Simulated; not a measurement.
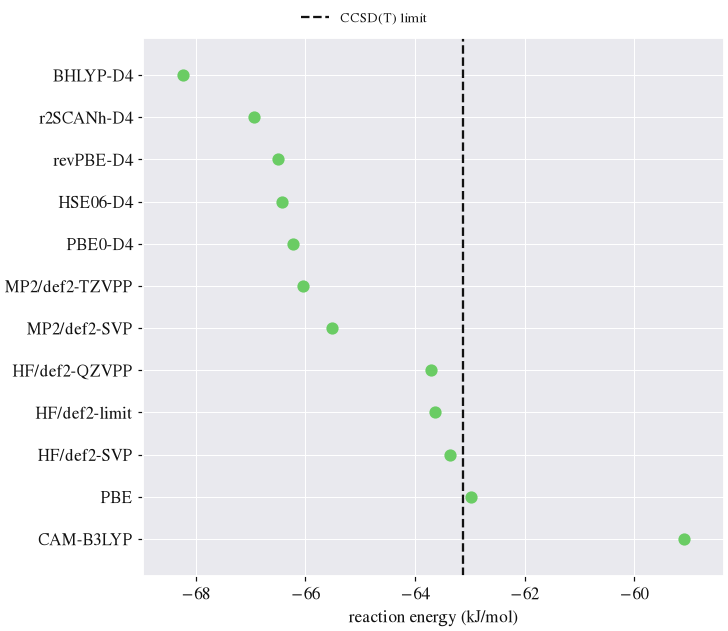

Electronic reaction energy of CH₆Ge ([CH3][GeH3]) + BNH₄S (NBS) → BGeNH₆S (NB[S][GeH3]) + CH₄ (C) (SMILES in brackets) at several levels (functionals in def2-TZVPP unless a basis is named), isolated molecules at PBE0-D4 triple-zeta geometries, minima by their frequencies, no zero-point or thermal terms. The line is frozen-core CCSD(T) at the basis limit (MP2 extrapolated from triple and quadruple zeta, plus CCSD(T) less MP2 in a smaller set). No dispersion term is added to PBE and CAM-B3LYP. The distance of MP2/def2-TZVPP, MP2/def2-SVP and HF/def2-SVP to the limit includes basis error.

Q: Which level comes closest to the line (CCSD(T) limit), and which misses most?

A: Closest PBE (−63.0 kJ/mol), against −63.1 kJ/mol; farthest BHLYP-D4 (−68.2 kJ/mol).

Q: Give the values.

A:
| level | kJ/mol | less CCSD(T) limit |
| --- | --- | --- |
| BHLYP-D4 | −68.2 | −5.1 |
| r2SCANh-D4 | −66.9 | −3.8 |
| revPBE-D4 | −66.5 | −3.4 |
| HSE06-D4 | −66.4 | −3.3 |
| PBE0-D4 | −66.2 | −3.1 |
| MP2/def2-TZVPP | −66.1 | −2.9 |
| MP2/def2-SVP | −65.5 | −2.4 |
| HF/def2-QZVPP | −63.7 | −0.6 |
| HF/def2-limit | −63.6 | −0.5 |
| HF/def2-SVP | −63.4 | −0.2 |
| PBE | −63.0 | 0.1 |
| CAM-B3LYP | −59.1 | 4.0 |
| CCSD(T) limit | −63.1 | 0.0 |

Known limits of this run: no scalar relativity up to krypton; outer-core shells are correlated without core-valence functions, which makes the correlated values less sure; one conformer of each flexible molecule.
